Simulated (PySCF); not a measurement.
Geometry relaxation, with input and output: CH₅N₂P (part 1 of 2)

The run: geometry relaxation of CH₅N₂P. Method and program: PBE0-D3(BJ)/def2-SVPD geometry optimisation, gas phase (PySCF 2.14.0).

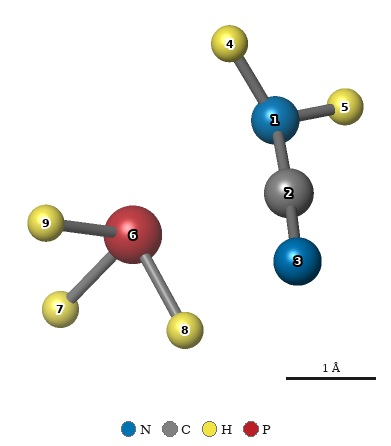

Fig. 1: The structure as given in the input (ball-and-stick view, seen at a tilt; atoms are numbered from 1 in the order of the input).

Input file:
```
{"job": {"xc": "PBE0", "basis": "def2-SVPD", "d3": "d3bj", "grid": 2, "kind": "geom", "shake": 0.01}, "charge": 0, "multiplicity": 1, "parts": [{"atoms": "0-4", "charge": 0, "multiplicity": 1}, {"atoms": "5-8", "charge": 0, "multiplicity": 1}]}
N     -0.736574     0.113970     0.231477
C      0.495211    -0.195462     0.456581
N      1.552028    -0.502313     0.713902
H     -0.931773     1.129960     0.194193
H     -1.252753    -0.426386    -0.465045
P     -2.222199    -0.810467     2.428349
H     -2.698859    -1.330393     3.624953
H     -1.113259    -1.664775     2.444739
H     -1.520319     0.187490     3.111521
```

The first line tells a small driver script what to run in PySCF; the rest is the geometry in Å.

Run on 1 CPU thread, shared host.

Command:
```bash
OMP_NUM_THREADS=1 python <driver script> task.json out
```

The program's output:
```
step   0  E = -491.40801189  max force = 0.078862
step   1  E = -491.41770579  max force = 0.008410
step   2  E = -491.41830644  max force = 0.004445
step   3  E = -491.41729681  max force = 0.019511
step   4  E = -491.37644453  max force = 0.098330
step   5  E = -491.41137713  max force = 0.042988
step   6  E = -491.39339995  max force = 0.052240
step   7  E = -491.41435404  max force = 0.022628
step   8  E = -491.41811696  max force = 0.013061
step   9  E = -491.41704542  max force = 0.029699
step  10  E = -491.41907909  max force = 0.003711
step  11  E = -491.41921382  max force = 0.002403
step  12  E = -491.41933178  max force = 0.001454
step  13  E = -491.41940204  max force = 0.002932
step  14  E = -491.41950368  max force = 0.002278
step  15  E = -491.41957313  max force = 0.000791
step  16  E = -491.41972769  max force = 0.001820
step  17  E = -491.41994084  max force = 0.003319
step  18  E = -491.42042063  max force = 0.004203
step  19  E = -491.42004005  max force = 0.003389
step  20  E = -491.42069288  max force = 0.002790
step  21  E = -491.42084385  max force = 0.000855
step  22  E = -491.42090304  max force = 0.000902
step  23  E = -491.42103593  max force = 0.001404
step  24  E = -491.42139493  max force = 0.004043
step  25  E = -491.42163265  max force = 0.003685
step  26  E = -491.42219872  max force = 0.001870
step  27  E = -491.42235717  max force = 0.001426
step  28  E = -491.42251120  max force = 0.002149
step  29  E = -491.42273679  max force = 0.002217
step  30  E = -491.42285521  max force = 0.002249
step  31  E = -491.42290380  max force = 0.001853
step  32  E = -491.42294312  max force = 0.001542
step  33  E = -491.42297210  max force = 0.001029
step  34  E = -491.42300746  max force = 0.000596
step  35  E = -491.42301941  max force = 0.000343
optimisation converged
```

Trajectory as extended XYZ (Å, eV, eV/Å), 36 frames, from step=0 to step=35:
```
9
Properties=species:S:1:pos:R:3:forces:R:3 step=0 energy=-13371.89310
N    -0.7366    0.1140    0.2315   -2.5257   1.7978  -1.1362
C     0.4952   -0.1955    0.4566   -1.3750   0.2462  -0.5010
N     1.5520   -0.5023    0.7139    4.0553  -1.1204   0.9668
H    -0.9318    1.1300    0.1942   -0.0200  -0.9418   0.0119
H    -1.2528   -0.4264   -0.4651    0.1974   0.1970   0.3082
P    -2.2222   -0.8105    2.4284   -0.6440   0.0451  -0.5353
H    -2.6989   -1.3304    3.6250   -0.4518  -0.4207   0.8640
H    -1.1133   -1.6648    2.4447    0.4558  -0.4014  -0.1435
H    -1.5203    0.1875    3.1115    0.3080   0.5982   0.1651
9
Properties=species:S:1:pos:R:3:forces:R:3 step=1 energy=-13372.15689
N    -0.6673    0.1854    0.0982   -0.0476  -0.0143  -0.1053
C     0.5697   -0.1750    0.3967   -0.2005   0.0262  -0.0474
N     1.6351   -0.5099    0.7030    0.4325  -0.1185   0.0934
H    -0.9366    1.1500    0.1742   -0.0548   0.2251  -0.0117
H    -1.2430   -0.4089   -0.4767   -0.0250  -0.0516  -0.0495
P    -2.2881   -0.8435    2.4909    0.0663  -0.0259   0.1136
H    -2.7528   -1.3785    3.7280   -0.0324  -0.0385   0.0859
H    -1.1437   -1.6994    2.4503   -0.0738   0.0042  -0.0273
H    -1.5554    0.2058    3.1291   -0.0648  -0.0069  -0.0517
9
Properties=species:S:1:pos:R:3:forces:R:3 step=2 energy=-13372.17323
N    -0.6186    0.2230    0.0110    0.0451   0.0689  -0.0857
C     0.6001   -0.1631    0.3632   -0.2286   0.0161   0.0654
N     1.6489   -0.5179    0.7129    0.1199  -0.0097  -0.0350
H    -0.9274    1.1715    0.1675    0.0529  -0.0676  -0.0226
H    -1.2375   -0.4029   -0.4832    0.0423   0.0238   0.0294
P    -2.3160   -0.8638    2.5279    0.0313  -0.0054   0.0122
H    -2.7595   -1.3944    3.7763    0.0082  -0.0052   0.0301
H    -1.1703   -1.7133    2.4602   -0.0334  -0.0074   0.0082
H    -1.5804    0.2007    3.1330   -0.0377  -0.0134  -0.0020
9
Properties=species:S:1:pos:R:3:forces:R:3 step=3 energy=-13372.14576
N    -0.6023    0.2334    0.0029   -0.6972   0.3145  -0.3373
C     0.6168   -0.1628    0.3616    0.2327  -0.0704   0.1029
N     1.6756   -0.5208    0.7012   -0.6555   0.2233  -0.2224
H    -0.9126    1.2107    0.1300    0.4418  -1.0033  -0.1024
H    -1.2325   -0.3893   -0.5264    0.6918   0.5549   0.5357
P    -2.3341   -0.8808    2.5553   -0.0619  -0.0054  -0.0365
H    -2.7627   -1.4059    3.8127    0.0312   0.0075   0.0058
H    -1.1905   -1.7280    2.4719    0.0147  -0.0152   0.0283
H    -1.6024    0.1955    3.1390    0.0024  -0.0060   0.0258
9
Properties=species:S:1:pos:R:3:forces:R:3 step=4 energy=-13371.03411
N    -0.4212    0.3726   -0.4123   -5.0563  -0.3590   3.2648
C     0.6725   -0.1209    0.2375    2.2469  -1.3011   2.0809
N     1.6130   -0.5625    0.8324   -3.0214   1.5331  -2.2052
H    -0.9728    1.1566    0.2988    2.3791  -2.4753  -2.5754
H    -1.2993   -0.4401   -0.3459    3.3710   2.5917  -0.5213
P    -2.3478   -0.8908    2.5705    0.0264  -0.0012  -0.0631
H    -2.7637   -1.4123    3.8336    0.0004   0.0306  -0.0690
H    -1.2021   -1.7346    2.4796    0.0334  -0.0122   0.0436
H    -1.6140    0.1907    3.1424    0.0205  -0.0065   0.0448
9
Properties=species:S:1:pos:R:3:forces:R:3 step=5 energy=-13371.98468
N    -0.5494    0.2765   -0.1176   -1.8571   0.3397  -0.2498
C     0.6377   -0.1490    0.3256    0.8665  -0.4863   0.7089
N     1.6677   -0.5391    0.7459   -1.6061   0.6656  -0.7884
H    -0.9275    1.2311    0.1928    0.8643  -2.2105  -0.6582
H    -1.2670   -0.4342   -0.4949    1.7123   1.6996   0.9872
P    -2.3414   -0.8846    2.5562    0.0101  -0.0122  -0.0080
H    -2.7572   -1.4067    3.8181   -0.0132   0.0027  -0.0114
H    -1.1953   -1.7301    2.4772    0.0150  -0.0047   0.0106
H    -1.6090    0.1908    3.1417    0.0082   0.0061   0.0092
9
Properties=species:S:1:pos:R:3:forces:R:3 step=6 energy=-13371.49549
N    -0.5900    0.2244   -0.2472    1.9151   1.6150  -0.4383
C     0.5512   -0.0971    0.2907    1.1102  -2.5982  -0.4123
N     1.5477   -0.3942    0.7846    1.2718  -0.0975   0.5978
H    -0.6453    1.0323    0.2977   -2.6863   2.3889   0.3246
H    -1.3154   -0.3792   -0.4692   -1.6396  -1.2976  -0.0710
P    -2.3363   -0.8854    2.5552   -0.1534   0.0027  -0.1792
H    -2.7485   -1.4021    3.8115   -0.0829  -0.0583   0.1146
H    -1.1968   -1.7279    2.4812    0.1561  -0.0968  -0.0006
H    -1.6106    0.1841    3.1413    0.1090   0.1419   0.0645
9
Properties=species:S:1:pos:R:3:forces:R:3 step=7 energy=-13372.06568
N    -0.5685    0.2455   -0.1785    0.2431   1.1636  -0.0060
C     0.5898   -0.1263    0.3093    0.3930  -1.1515   0.0155
N     1.5984   -0.4672    0.7600    0.7041  -0.0927   0.2186
H    -0.7937    1.1304    0.2416   -1.0775   0.2954  -0.3076
H    -1.2764   -0.3990   -0.4734   -0.2866  -0.2052   0.0775
P    -2.3372   -0.8844    2.5543   -0.0965   0.0018  -0.1272
H    -2.7514   -1.4029    3.8117   -0.0631  -0.0428   0.0830
H    -1.1956   -1.7278    2.4798    0.1091  -0.0682   0.0000
H    -1.6092    0.1861    3.1415    0.0744   0.0996   0.0461
9
Properties=species:S:1:pos:R:3:forces:R:3 step=8 energy=-13372.16808
N    -0.5628    0.2635   -0.1354    0.1197   0.5717  -0.1034
C     0.6029   -0.1421    0.3231   -0.1134  -0.3370   0.0361
N     1.6176   -0.5055    0.7415    0.6716  -0.1762   0.1902
H    -0.8688    1.1599    0.2000   -0.4082   0.1654  -0.0788
H    -1.2421   -0.3925   -0.4689   -0.2890  -0.2147  -0.0491
P    -2.3364   -0.8844    2.5536   -0.0800   0.0067  -0.1084
H    -2.7522   -1.4030    3.8112   -0.0569  -0.0407   0.0753
H    -1.1942   -1.7282    2.4798    0.0939  -0.0590   0.0002
H    -1.6084    0.1867    3.1417    0.0622   0.0837   0.0379
9
Properties=species:S:1:pos:R:3:forces:R:3 step=9 energy=-13372.13892
N    -0.5406    0.3083   -0.1846   -0.1269  -0.3354   0.2184
C     0.6265   -0.1483    0.3193    0.5311  -0.2077   0.3661
N     1.6511   -0.5363    0.7474   -1.5272   0.5743  -0.6816
H    -0.9070    1.2010    0.1850    0.3065  -0.9025  -0.3176
H    -1.2468   -0.3989   -0.4732    0.7848   0.8736   0.4238
P    -2.3442   -0.8956    2.5686    0.0674  -0.0247   0.1031
H    -2.7674   -1.4161    3.8363    0.0555   0.0616  -0.1420
H    -1.1943   -1.7436    2.4870   -0.0555   0.0622   0.0459
H    -1.6144    0.1923    3.1475   -0.0358  -0.1013  -0.0161
9
Properties=species:S:1:pos:R:3:forces:R:3 step=10 energy=-13372.19426
N    -0.5355    0.3081   -0.1755   -0.1719  -0.0941  -0.1130
C     0.6133   -0.1483    0.3214   -0.1646   0.1553   0.0782
N     1.6232   -0.5386    0.7404    0.0456  -0.0299  -0.0165
H    -0.9173    1.1796    0.1792    0.1614  -0.1908  -0.0129
H    -1.2260   -0.3839   -0.4518    0.0992   0.1625   0.0699
P    -2.3372   -0.8931    2.5621    0.0097  -0.0012  -0.0047
H    -2.7623   -1.4109    3.8232   -0.0032   0.0086  -0.0335
H    -1.1904   -1.7389    2.4905    0.0153   0.0023   0.0232
H    -1.6102    0.1870    3.1477    0.0086  -0.0126   0.0092
9
Properties=species:S:1:pos:R:3:forces:R:3 step=11 energy=-13372.19793
N    -0.5435    0.3023   -0.1816    0.1236   0.0592  -0.0521
C     0.6029   -0.1463    0.3236   -0.0444  -0.0372   0.0270
N     1.6145   -0.5308    0.7442    0.0255  -0.0114   0.0003
H    -0.9000    1.1740    0.1820   -0.0664   0.0413   0.0075
H    -1.2396   -0.3755   -0.4557   -0.0658  -0.0477   0.0212
P    -2.3286   -0.8939    2.5585    0.0170  -0.0032  -0.0009
H    -2.7657   -1.4112    3.8155   -0.0068   0.0068  -0.0287
H    -1.1817   -1.7405    2.4988    0.0118   0.0011   0.0186
H    -1.6052    0.1844    3.1517    0.0056  -0.0089   0.0071
9
Properties=species:S:1:pos:R:3:forces:R:3 step=12 energy=-13372.20113
N    -0.5459    0.3091   -0.1949    0.0277   0.0747  -0.0503
C     0.5909   -0.1472    0.3258   -0.0248  -0.0287   0.0181
N     1.5961   -0.5384    0.7541    0.0637  -0.0272   0.0238
H    -0.9091    1.1709    0.1882   -0.0366   0.0343  -0.0013
H    -1.2496   -0.3729   -0.4417   -0.0549  -0.0468   0.0097
P    -2.3113   -0.8921    2.5488    0.0139   0.0007  -0.0194
H    -2.7684   -1.4087    3.7971   -0.0242  -0.0065  -0.0024
H    -1.1659   -1.7404    2.5079    0.0235  -0.0129   0.0108
H    -1.5940    0.1817    3.1554    0.0117   0.0123   0.0109
9
Properties=species:S:1:pos:R:3:forces:R:3 step=13 energy=-13372.20305
N    -0.5610    0.3260   -0.2385   -0.0267   0.0994   0.1064
C     0.5498   -0.1480    0.3312    0.1508  -0.1429  -0.0353
N     1.5385   -0.5534    0.7851   -0.0297   0.0121   0.0143
H    -0.9184    1.1636    0.2050   -0.0892   0.0763  -0.0840
H    -1.2878   -0.3593   -0.4097   -0.0196  -0.0303  -0.0164
P    -2.2533   -0.8897    2.5233    0.0268  -0.0055   0.0016
H    -2.7836   -1.4054    3.7424   -0.0245  -0.0057  -0.0041
H    -1.1138   -1.7472    2.5399    0.0094  -0.0084   0.0108
H    -1.5598    0.1767    3.1705    0.0028   0.0049   0.0068
9
Properties=species:S:1:pos:R:3:forces:R:3 step=14 energy=-13372.20581
N    -0.5635    0.3304   -0.2144   -0.0468  -0.1171  -0.0277
C     0.5527   -0.1530    0.3379    0.0170   0.0732  -0.0025
N     1.5445   -0.5672    0.7780   -0.0718   0.0134  -0.0079
H    -0.9406    1.1814    0.1827    0.0844   0.0499   0.0361
H    -1.2822   -0.3549   -0.4182    0.0091  -0.0034  -0.0154
P    -2.2485   -0.8911    2.5235    0.0251  -0.0061   0.0147
H    -2.7872   -1.4069    3.7397   -0.0095   0.0000  -0.0131
H    -1.1092   -1.7497    2.5449   -0.0017  -0.0009   0.0132
H    -1.5575    0.1760    3.1736   -0.0058  -0.0089   0.0026
9
Properties=species:S:1:pos:R:3:forces:R:3 step=15 energy=-13372.20770
N    -0.5672    0.3327   -0.2214   -0.0281  -0.0287  -0.0037
C     0.5458   -0.1512    0.3352   -0.0005   0.0289  -0.0174
N     1.5335   -0.5670    0.7819   -0.0201  -0.0006   0.0093
H    -0.9324    1.1889    0.1777    0.0407   0.0145  -0.0059
H    -1.2900   -0.3485   -0.4236    0.0012   0.0025  -0.0002
P    -2.2386   -0.8946    2.5237    0.0134  -0.0040   0.0002
H    -2.7917   -1.4091    3.7335   -0.0118  -0.0040  -0.0032
H    -1.1011   -1.7543    2.5572    0.0059  -0.0067   0.0137
H    -1.5540    0.1718    3.1803   -0.0008  -0.0019   0.0072
9
Properties=species:S:1:pos:R:3:forces:R:3 step=16 energy=-13372.21191
N    -0.5844    0.3553   -0.2573    0.0241   0.0936   0.0486
C     0.5053   -0.1463    0.3295    0.0045  -0.0569  -0.0496
N     1.4715   -0.5803    0.8040    0.0306  -0.0105   0.0309
H    -0.9182    1.2232    0.1464   -0.0419  -0.0057  -0.0748
H    -1.3285   -0.3097   -0.4354   -0.0137   0.0032   0.0175
P    -2.1760   -0.9107    2.5182   -0.0039  -0.0061  -0.0139
H    -2.8149   -1.4191    3.6868   -0.0102  -0.0082   0.0117
H    -1.0505   -1.7786    2.6237    0.0087  -0.0125   0.0160
H    -1.5289    0.1522    3.2159    0.0017   0.0031   0.0135
9
Properties=species:S:1:pos:R:3:forces:R:3 step=17 energy=-13372.21771
N    -0.6020    0.3932   -0.3073    0.0719   0.1707   0.0582
C     0.4524   -0.1364    0.3182   -0.0027  -0.1136  -0.0525
N     1.3861   -0.5982    0.8296    0.0527  -0.0142   0.0398
H    -0.8956    1.2836    0.0802   -0.0930  -0.0166  -0.1173
H    -1.3746   -0.2440   -0.4654   -0.0207   0.0052   0.0392
P    -2.0917   -0.9417    2.5231   -0.0074  -0.0067  -0.0337
H    -2.8435   -1.4388    3.6268   -0.0101  -0.0106   0.0263
H    -0.9896   -1.8197    2.7289    0.0072  -0.0191   0.0206
H    -1.5019    0.1193    3.2714    0.0021   0.0048   0.0195
9
Properties=species:S:1:pos:R:3:forces:R:3 step=18 energy=-13372.23076
N    -0.6253    0.4639   -0.3940    0.1278   0.2161   0.0399
C     0.3619   -0.1122    0.2953   -0.0401  -0.1523  -0.0097
N     1.2327   -0.6201    0.8703    0.0743  -0.0109   0.0323
H    -0.8467    1.3964   -0.0606   -0.1272  -0.0263  -0.1461
H    -1.4434   -0.1176   -0.5364   -0.0285   0.0086   0.0645
P    -1.9468   -1.0066    2.5524   -0.0036   0.0067  -0.0983
H    -2.8771   -1.4794    3.5225   -0.0100  -0.0111   0.0557
H    -0.9064   -1.9004    2.9277    0.0037  -0.0346   0.0313
H    -1.4669    0.0557    3.3723    0.0035   0.0037   0.0305
9
Properties=species:S:1:pos:R:3:forces:R:3 step=19 energy=-13372.22041
N    -0.6463    0.5676   -0.5062    0.1186   0.0639   0.0209
C     0.2405   -0.0609    0.2653    0.0309  -0.0829   0.0937
N     1.0180   -0.6199    0.9226    0.0810   0.0412  -0.0625
H    -0.7643    1.5517   -0.2959   -0.0824  -0.0189  -0.0845
H    -1.5131    0.0657   -0.6574   -0.0555   0.0173   0.0384
P    -1.7577   -1.1132    2.6236   -0.1438   0.0428  -0.1743
H    -2.8847   -1.5419    3.3872    0.0173  -0.0158   0.1074
H    -0.8441   -2.0276    3.2129    0.0154  -0.0372   0.0306
H    -1.4350   -0.0430    3.5080    0.0186  -0.0103   0.0304
```

Time and hardware: the PBE0-D3(BJ)/def2-SVPD geometry optimisation behind this (9 atoms in its input) took 4 min of wall time on one thread of AMD EPYC 7R43, with a peak memory of 0.56 GiB. The machine was shared with other jobs, which can slow a run.
